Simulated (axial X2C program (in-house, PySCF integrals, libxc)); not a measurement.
# RuS⁺: relativistic diatomic calculation

RuS⁺, single determinant with Ω = 5/2. Computed at this level: PBE0, two-component X2C with atomic mean-field Coulomb and Gaunt terms, Ru dyall-cv3z, S dyall-av3z (cores contracted) (axial X2C program (in-house, PySCF integrals, libxc)).

### Input
```
{"zs": [44, 16], "q": 1, "bas": ["dyall-cv3z", "dyall-av3z"], "levels": ["PBE0", "HF", "BLYP"], "cc": true, "r0": 2.08, "thr": -2.0, "nmax": 90, "npts": 10, "nst": 2, "ntry": 6}
```

The line is the task of a batch: nuclear charges, charge, bases, the levels to run, a first guess of the distance and further settings. This report covers PBE0 with spin-orbit coupling. The log is that of the reference distance 2.116 Å.

Hardware: 1 thread of Arm Neoverse V1, 24 GiB of memory available, shared host.

Launched within a batch (the task file carries these settings):
```bash
python <driver script> task.json out
```

### Log
```
two-component X2C + atomic mean field  PBE0
basis functions 212  fitting functions 988  grid points 5080
iter        total energy     max residual
   1      -4921.161274823     2.48e+01
   2      -4923.418004073     2.20e+01
   3      -4924.496252904     1.81e+01
   4      -4926.268559772     1.05e+01
   5      -4926.732469757     6.35e+00
   6      -4926.967131182     1.49e+00
   7      -4927.010625402     8.10e-01
   8      -4927.048973107     6.67e-01
   9      -4927.064797808     4.75e-01
  10      -4927.070715323     3.48e-01
  11      -4927.073076148     2.58e-01
  12      -4927.075370038     1.32e-01
  13      -4927.077108106     1.31e-01
  14      -4927.078076767     1.16e-01
  15      -4927.078781694     4.64e-02
  16      -4927.079072371     5.37e-02
  17      -4927.079227666     3.84e-02
  18      -4927.079297443     1.67e-02
  19      -4927.079316610     2.41e-02
  20      -4927.079330733     9.55e-03
  21      -4927.079334460     4.16e-03
  22      -4927.079336532     4.39e-03
  23      -4927.079337550     1.23e-03
  24      -4927.079338037     1.26e-03
  25      -4927.079338263     2.41e-03
  26      -4927.079338378     1.94e-03
  27      -4927.079338484     4.56e-04
  28      -4927.079338542     4.69e-04
  29      -4927.079338564     3.46e-04
  30      -4927.079338572     1.09e-04
  31      -4927.079338574     9.11e-05
  32      -4927.079338575     6.80e-05
  33      -4927.079338576     3.64e-05
  34      -4927.079338576     3.39e-05
  35      -4927.079338576     2.90e-05
  36      -4927.079338576     1.98e-05
converged
one-electron -7126.74311236  Coulomb 2185.75460384  exact exchange -39.31564503  xc functional -120.53524215  nuclear repulsion 176.05895864  atomic mean-field constant -2.29890152
```

### The points of the curve

| R (Å) | E (hartree) | dipole (D; origin at the first atom, positive when the second is positive) | highest filled (eV) | lowest empty (eV) |
| --- | --- | --- | --- | --- |
| 1.926 | −4927.062551 | 0.14 | −13.46 | −10.56 |
| 1.989 | −4927.072855 | 0.10 | −13.52 | −10.44 |
| 2.053 | −4927.078061 | 0.11 | −13.58 | −10.32 |
| 2.116 | −4927.079339 | 0.15 | −13.64 | −10.21 |
| 2.190 | −4927.077226 | 0.25 | −13.71 | −10.08 |
| 2.264 | −4927.072452 | 0.38 | −13.76 | −9.94 |
| 2.359 | −4927.063962 | 0.59 | −13.53 | −9.75 |

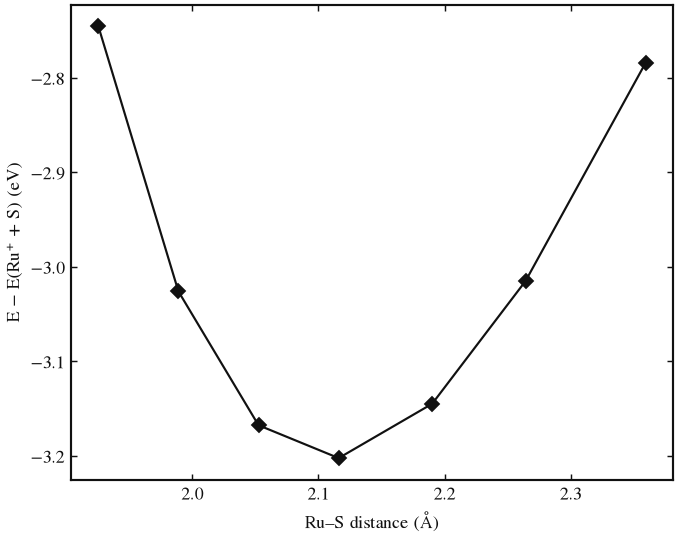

*Energy at 7 bond lengths, for one set of occupations held fixed; the line joins the points.*

A polynomial of degree 5 through 7 points gives rₑ = 2.109 Å, ωₑ = 475.0 cm⁻¹, ωₑxₑ = 2.2 cm⁻¹ and Bₑ = 0.1557 cm⁻¹. The minimum lies 3.20 eV below Ru⁺ + S, each computed as one determinant at the same level.

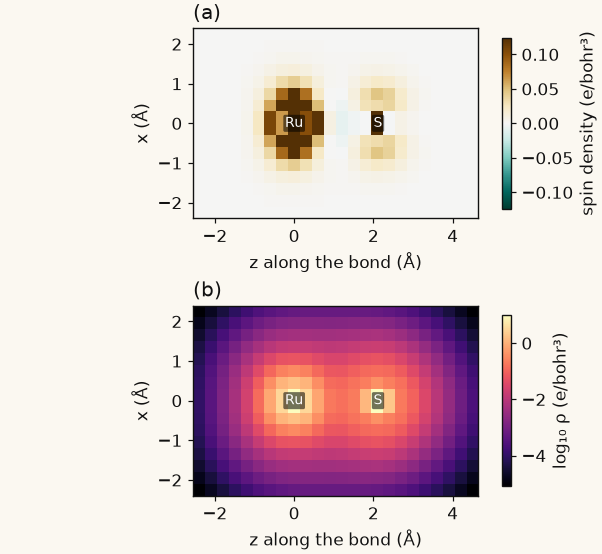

*(a) spin density; (b) electron density on a logarithmic scale, in a plane that holds the axis, at 2.12 Å, on points 0.3 Å apart (one half computed, the other mirrored); the structure near the nuclei is finer than these points.*

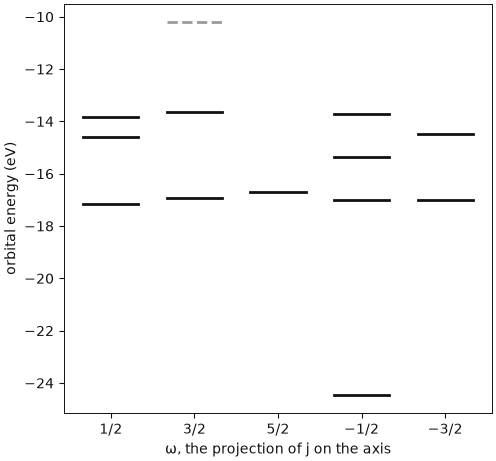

*Orbital energies near the frontier at 2.12 Å, filled (solid) and empty (dashed).*

The highest filled spinor (3/2; 61 % S p, 27 % Ru d) lies at −13.64 eV, the lowest empty one (3/2; 98 % Ru d) at −10.21 eV.

### Results in brief

- outcome: converged
- bond length rₑ: 2.109 Å
- ωₑ: 475.0 cm⁻¹
- energy at the minimum: −4927.07936 hartree
- depth below the fragments: 3.20 eV
- wall time: 19 s
- peak memory: 0.85 GiB

### Notes

Limits: 7 of the 10 points asked for were kept.
